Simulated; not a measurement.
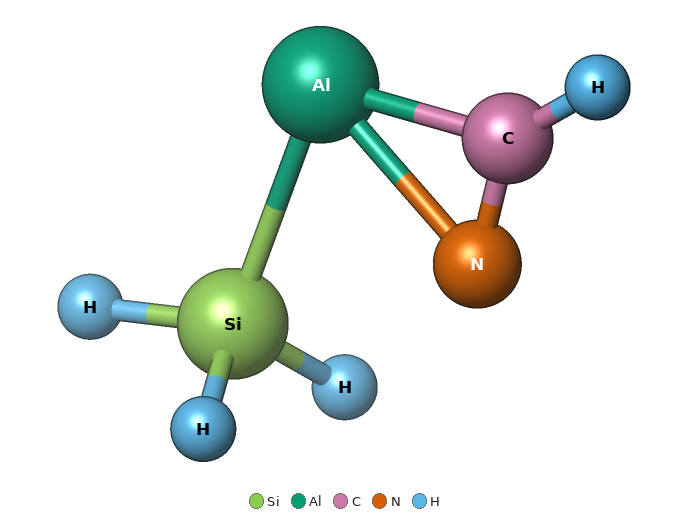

The geometry was computed by an optimisation with PBE-D4/def2-SVP. No frequency run is at hand to confirm it as a minimum. Method: RKS PBE-D4/def2-SVP.

Estimate the dipole moment.

Answer. 2.19 D.

Estimate the dispersion correction.

Answer. −16.9 kJ/mol.

Timing: the run behind this (8 atoms in its input) took 27 s (wall time) on 2 threads of Arm Neoverse V2. The host was shared, and the program was a development build.
